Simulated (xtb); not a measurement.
# C2H8AlNO (SMILES C[CH2][Al]([NH2])[OH]): GFN1-xTB

What is the vertical singlet–triplet gap of C2H8AlNO at GFN1-xTB? 

The calculation is run with xtb 6.7.1.

17 further runs of the same task are left out: 17 set aside as unsound or not needed.

### Step 1. The molecule

The species is C2H8AlNO (13 atoms), meant as a singlet with charge 0. SMILES: `C[CH2][Al]([NH2])[OH]`. Geometry: relaxed at PBE0-D4/def2-TZVP. This is one conformer, not always the lowest.

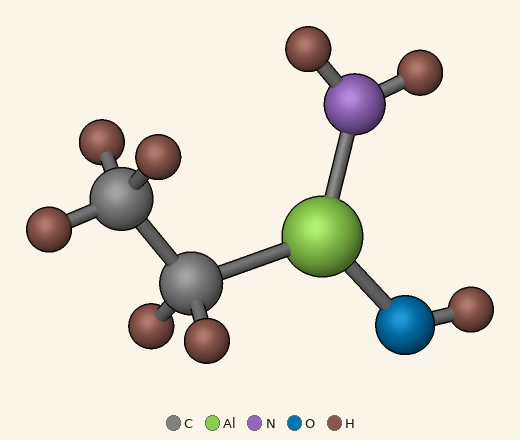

The structure, seen from a chosen angle (carbon grey, aluminium green, nitrogen purple, oxygen blue, hydrogen brown).

### Step 2. Energy and gradient at GFN1-xTB

coord

```
$coord
     -2.342315531474      0.827133124749      2.526752801237  c
      0.191618229037      1.752532007978      1.490426994492  c
      1.544095216432     -0.195208708674     -1.330745136961  al
     -0.114706375765     -2.844037817562     -2.530910198711  n
      4.351472347176      0.698820720887     -2.615191983870  o
     -3.010144743916      1.986102156982      4.103729252237  h
     -2.223262785622     -1.118339920554      3.214613110601  h
     -3.819325470481      0.864360729404      1.081301288511  h
      1.615337891330      1.773885913186      2.996727688432  h
      0.039873221230      3.730508342624      0.890249977311  h
      0.424999405428     -3.962755683340     -3.971070478289  h
     -1.780688927235     -3.444592779968     -1.833412286112  h
      5.161975882028     -0.134170554848     -3.994503082234  h
$end
```

The run is started by

```sh
$ xtb coord --json --grad --gfn 1 > run.log
```

Standard output:

```text
* xtb version 6.7.1
[...]
          :  # basis functions                  42          :
[...]
          :  # electrons                        30          :
[...]
          :  Hamiltonian                  GFN1-xTB          :
[...]
          :  net charge                          0          :
          :  unpaired electrons                  0          :
[...]
   *** convergence criteria satisfied after 10 iterations ***
[...]
         ::                     SUMMARY                     ::
         :::::::::::::::::::::::::::::::::::::::::::::::::::::
         :: total energy             -17.795387027569 Eh    ::
         :: gradient norm              0.018748791979 Eh/a0 ::
         :: HOMO-LUMO gap              4.829047320053 eV    ::
         ::.................................................::
         :: SCC energy               -17.971689995034 Eh    ::
         :: -> electrostatic           0.076652641370 Eh    ::
         :: repulsion energy           0.180120137681 Eh    ::
         :: dispersion energy         -0.003817170216 Eh    ::
         :: halogen bond corr.         0.000000000000 Eh    ::
         :: add. restraining           0.000000000000 Eh    ::
         :: total charge               0.000000000000 e     ::
         :::::::::::::::::::::::::::::::::::::::::::::::::::::
[...]
        15        2.0000           -0.3863327             -10.5126 (HOMO)
        16                         -0.2088685              -5.6836 (LUMO)
[...]
     #   Z sym  total        # sym  WBO       # sym  WBO       # sym  WBO
 ---------------------------------------------------------------------------
     1   6 c    3.998 --     2 c    1.014     6 h    0.981     8 h    0.974
                             7 h    0.974
     2   6 c    3.958 --     1 c    1.014    10 h    0.937     9 h    0.937
                             3 al   0.914
     3  13 al   3.411 --     5 o    1.143     4 n    1.092     2 c    0.914
     4   7 n    3.056 --     3 al   1.092    12 h    0.911    11 h    0.910
     5   8 o    2.081 --     3 al   1.143    13 h    0.849
     6   1 h    1.006 --     1 c    0.981
     7   1 h    1.004 --     1 c    0.974
     8   1 h    1.004 --     1 c    0.974
     9   1 h    1.002 --     2 c    0.937
    10   1 h    1.002 --     2 c    0.937
    11   1 h    0.957 --     4 n    0.910
[...]
          | TOTAL ENERGY              -17.795387027569 Eh   |
          | GRADIENT NORM               0.018748791979 Eh/α |
          | HOMO-LUMO GAP               4.829047320053 eV   |
           -------------------------------------------------
[...]
```

Standard error:

```text
normal termination of xtb
```

Run time: 0.029 s. Hardware: 1 thread of Intel Xeon 6975P-C (Granite Rapids), shared host.

### Step 3. The triplet at the same level

mol.coord

```
$coord
     -2.342315531474      0.827133124749      2.526752801237  c
      0.191618229037      1.752532007978      1.490426994492  c
      1.544095216432     -0.195208708674     -1.330745136961  al
     -0.114706375765     -2.844037817562     -2.530910198711  n
      4.351472347176      0.698820720887     -2.615191983870  o
     -3.010144743916      1.986102156982      4.103729252237  h
     -2.223262785622     -1.118339920554      3.214613110601  h
     -3.819325470481      0.864360729404      1.081301288511  h
      1.615337891330      1.773885913186      2.996727688432  h
      0.039873221230      3.730508342624      0.890249977311  h
      0.424999405428     -3.962755683340     -3.971070478289  h
     -1.780688927235     -3.444592779968     -1.833412286112  h
      5.161975882028     -0.134170554848     -3.994503082234  h
$end
```

The run is started by

```sh
$ xtb mol.coord --gfn 1 --grad --chrg 0 --uhf 2 --parallel 1 > xtb.out 2> xtb.err
```

Standard output:

```text
* xtb version 6.7.1
[...]
          :  # basis functions                  42          :
[...]
          :  # electrons                        30          :
[...]
          :  Hamiltonian                  GFN1-xTB          :
[...]
          :  net charge                          0          :
          :  unpaired electrons                  2          :
[...]
   *** convergence criteria satisfied after 18 iterations ***
[...]
         ::                     SUMMARY                     ::
         :::::::::::::::::::::::::::::::::::::::::::::::::::::
         :: total energy             -17.594212731101 Eh    ::
         :: gradient norm              0.155011655447 Eh/a0 ::
         :: HOMO-LUMO gap              1.623657156526 eV    ::
         ::.................................................::
         :: SCC energy               -17.770515698566 Eh    ::
         :: -> electrostatic           0.070675638544 Eh    ::
         :: repulsion energy           0.180120137681 Eh    ::
         :: dispersion energy         -0.003817170216 Eh    ::
         :: halogen bond corr.         0.000000000000 Eh    ::
         :: add. restraining           0.000000000000 Eh    ::
         :: total charge               0.000000000000 e     ::
         :::::::::::::::::::::::::::::::::::::::::::::::::::::
[...]
        16        1.0000           -0.2038271              -5.5464 (HOMO)
        17                         -0.1441588              -3.9228 (LUMO)
[...]
     #   Z sym  total        # sym  WBO       # sym  WBO       # sym  WBO
 ---------------------------------------------------------------------------
     1   6 c    3.979 --     2 c    1.044     7 h    0.972     8 h    0.972
                             6 h    0.945
     2   6 c    3.422 --     1 c    1.044    10 h    0.932     9 h    0.932
                             3 al   0.460
     3  13 al   2.628 --     5 o    1.118     4 n    0.757     2 c    0.460
     4   7 n    2.653 --    12 h    0.928    11 h    0.915     3 al   0.757
     5   8 o    2.027 --     3 al   1.118    13 h    0.851
     6   1 h    0.981 --     1 c    0.945
     7   1 h    1.000 --     1 c    0.972
     8   1 h    1.000 --     1 c    0.972
     9   1 h    1.015 --     2 c    0.932
    10   1 h    1.015 --     2 c    0.932
    11   1 h    0.963 --     4 n    0.915
[...]
          | TOTAL ENERGY              -17.594212731101 Eh   |
          | GRADIENT NORM               0.155011655447 Eh/α |
          | HOMO-LUMO GAP               1.623657156526 eV   |
           -------------------------------------------------
[...]
```

Standard error:

```text
normal termination of xtb
```

It took 0.038 s on 1 thread of Intel Xeon 6975P-C (Granite Rapids), shared host.

### Step 4. Summary of results

Level: GFN1-xTB.

| quantity | value |
| --- | --- |
| singlet: total energy | -17.79539 Eh |
| singlet: dipole moment | 2.27 D |
| singlet: HOMO energy | -10.51 eV |
| singlet: LUMO energy | -5.68 eV |
| singlet: HOMO–LUMO gap | 4.83 eV |
| singlet: dispersion energy | -10.02 kJ/mol |
| singlet: largest force on an atom | 0.558 eV/Å |
| triplet: total energy | -17.59421 Eh |
| triplet: dipole moment | 4.54 D |
| triplet: HOMO energy (partly filled) | -5.55 eV |
| triplet: LUMO energy | -3.92 eV |
| triplet: dispersion energy | -10.02 kJ/mol |
| triplet: largest force on an atom | 5.648 eV/Å |
| vertical energy of the triplet above the singlet | 5.474 eV |

**Reading.** The method runs without spin polarisation, so open shells lack the exchange term that lowers high spin: such gaps come out too high and can have the wrong sign. The largest force (singlet) is 0.56 eV/Å: the shape isn't a stationary point for this species at this level. At this shape the triplet lies 5.47 eV (528 kJ/mol) above the singlet. Mulliken charges (singlet) run from -0.62 on O5 to +0.50 on Al3.
